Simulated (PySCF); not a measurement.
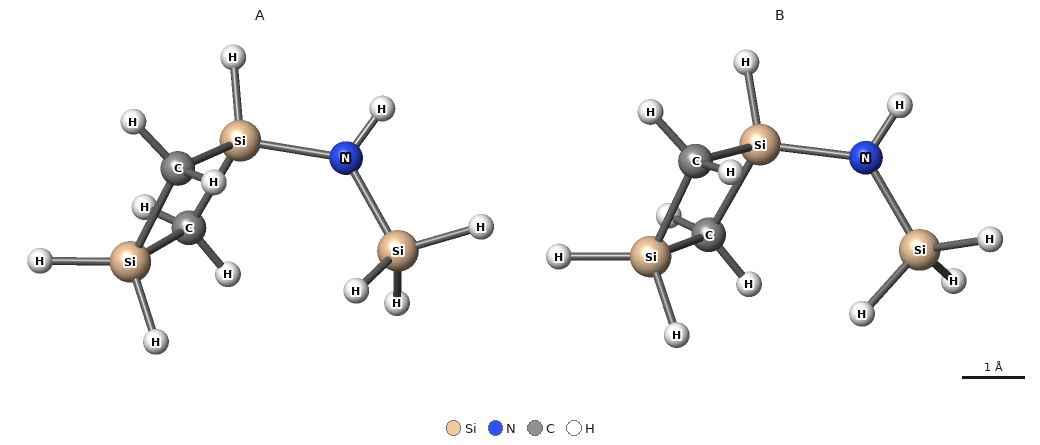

Two geometries of C2H11NSi3, drawn at one scale. One is the start of a relaxation, the other its converged end. Style: ball-and-stick. Shown face on.

All numbers below come from PBE0-D3(BJ)/def2-SVP geometry optimisation, gas phase in PySCF. 

> Which one is relaxed?

Structure B is the relaxed one. The start comes from GFN2-xTB. Its atoms were then displaced at random by about 0.01 Å. Over 14 geometry steps the energy falls by 0.242 eV. The largest move after the best rigid fit is that of an H atom, 0.87 Å. Largest moves by element: H 0.87 Å, Si 0.16 Å, C 0.14 Å, N 0.03 Å. Near-neighbour distances that change, for instance: H–Si 1.449 → 1.498 Å, C–H 1.072 → 1.101 Å, H–Si 1.471 → 1.496 Å, C–H 1.126 → 1.102 Å. Bond angles that change, for instance: N–Si–H 105.3° → 109.8°, H–Si–H 112.1° → 107.6°, C–Si–H 117.6° → 113.2°. Among other motions, torsion angles change about N–Si by about 20°. The run took 4.3 min on 1 thread of Arm Neoverse N1, on a shared host.
